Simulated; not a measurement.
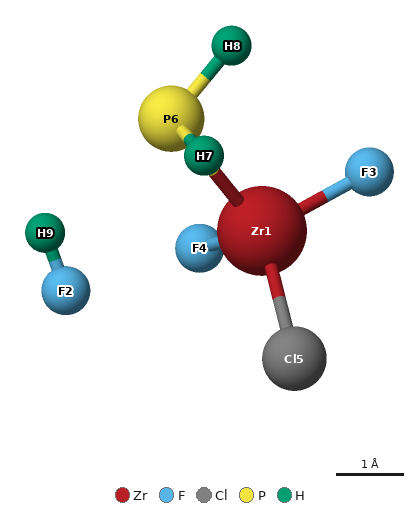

ZrPH$_{3}$ClF$_{3}$, before the relaxation. The picture is a ball-and-stick view, seen at a tilt.

The run was meant to prepare an end point of a later path (reaction) calculation, from a guessed geometry; whether the relaxed structure still is that end point isn't judged here.

These are results of RKS B3LYP-D4/def2-SVP, not measurements.

Input file:
```yaml
crystal:
  periodic: [false, false, false]
  atoms:
    - { symbol: Zr, position_ang: [0.289461, -0.510526, -0.502808] }
    - { symbol: F, position_ang: [-0.961394, -0.655833, 2.4066] }
    - { symbol: F, position_ang: [1.363329, -0.495487, -2.060814] }
    - { symbol: F, position_ang: [0.372452, 1.23369, 0.237742] }
    - { symbol: Cl, position_ang: [-1.846703, -1.342563, -1.041525] }
    - { symbol: P, position_ang: [1.484353, -2.097407, 1.149125] }
    - { symbol: H, position_ang: [0.679819, -3.20583, 0.730741] }
    - { symbol: H, position_ang: [2.612924, -2.445011, 0.353543] }
    - { symbol: H, position_ang: [-0.164842, -0.914532, 2.807394] }
basis:
  gaussian: { orbitals: def2-SVP }
hamiltonian:
  xc: b3lyp
  dispersion: d4
relax:
  f_tol: 0.03
  max_steps: 50
```

Run as
```bash
dft run input.yaml --threads 4 --pin off --max-ram 5120MiB --backend cpu --events-out ev --progress --plain --runs-dir out
```

**What does the optimiser find from here?**

The atom that moves furthest after the best rigid fit is H8 (0.72 Å). Largest moves by element: H 0.72 Å, F 0.53 Å, Cl 0.44 Å, P 0.33 Å, Zr 0.31 Å. Near-neighbour distances that change, for instance: Zr1–F2 3.170 → 2.400 Å, Zr1–H9 3.366 → 2.690 Å, Zr1–P6 2.584 → 2.682 Å, F2–H9 0.928 → 0.961 Å. New bonds form, among them: Zr1–F2 (3.17 → 2.40 Å). Bond angles that change, for instance: Zr1–P6–H7 91.6° → 98.8°, F3–Zr1–P6 105.6° → 99.3°, F3–Zr1–Cl5 109.2° → 103.1°. Among other motions, groups turn about Zr1–P6 by about 45°. Over 16 accepted moves (18 points after the start) the energy falls by 0.301 eV. Largest force component: 0.43 eV/Å at the start, 0.023 eV/Å at the end. The line search rejected the trial steps at points 9, 14 of the run, counted from 0.

Final geometry:

```xyz
9

Zr    0.0976   -0.4837   -0.2623
F    -0.7159   -0.4248    1.9950
F     1.0383   -0.7405   -1.8870
F     0.6051    1.2878    0.2036
Cl   -2.1199   -1.0662   -0.8292
P     1.2992   -2.3550    1.2367
H     1.1599   -3.4634    0.3560
H     2.6527   -2.0314    0.9405
H    -0.1875   -1.1563    2.3266
```

After the run, drawn alike:

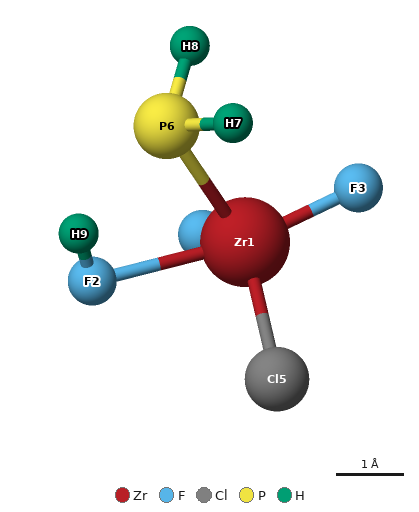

Limits of the set-up: the start holds two separate molecules, 2.6 Å apart at their closest, whose relative position is a soft coordinate.

Timing: the B3LYP-D4/def2-SVP relaxation behind this (9 atoms in its input) took 34 s of wall time on 4 threads of Intel Xeon 6975P-C (Granite Rapids), with a peak memory of 0.35 GiB. The host was shared, so the time is rough. The program was a development build.
